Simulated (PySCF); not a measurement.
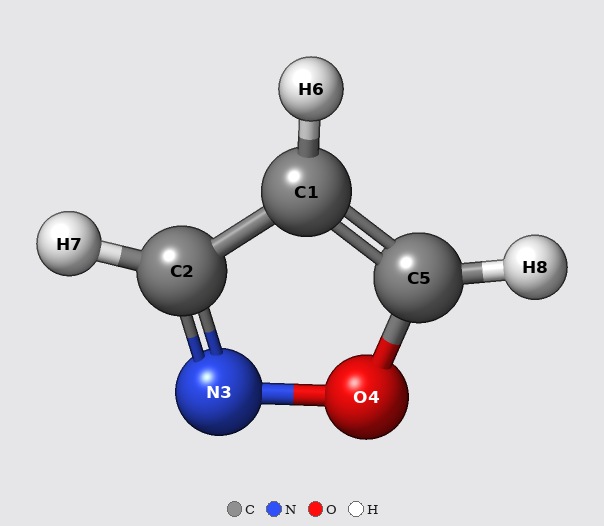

The computed structure is the end point of a GFN2-xTB optimisation. No frequency run is at hand to confirm it as a minimum. Properties computed with B3LYP/pcJ-1 indirect spin-spin coupling, non-relativistic, gas phase (PySCF 2.14.0). Isotopes: 13C, 1H, 15N, 17O.

Give the spin–spin coupling constants of these pairs, with the number of bonds between them: C1/H6, C2/N3, O4/C5, C5/H8, C1/H8, C1/N3, C2/H6, C2/O4, C2/C5, O4/H8, C5/H6, N3/H6, C5/H7, H6/H7.

| pair | bonds apart | J (Hz) |
| --- | --- | --- |
| C1, H6 | 1 | 189.4 |
| C2, N3 | 1 | 4.4 |
| O4, C5 | 1 | 37.3 |
| C5, H8 | 1 | 210.8 |
| C1, H8 | 2 | 14.3 |
| C1, N3 | 2 | 1.5 |
| C2, H6 | 2 | 6.3 |
| C2, O4 | 2 | 6.0 |
| C2, C5 | 2 | 2.3 |
| O4, H8 | 2 | −21.3 |
| C5, H6 | 2 | 12.1 |
| N3, H6 | 3 | −1.2 |
| C5, H7 | 3 | 4.2 |
| H6, H7 | 3 | 2.1 |

Run time: the B3LYP/pcJ-1 indirect spin-spin coupling run behind this (8 atoms in its input) took 16 s (wall time) on one thread (processor not recorded).
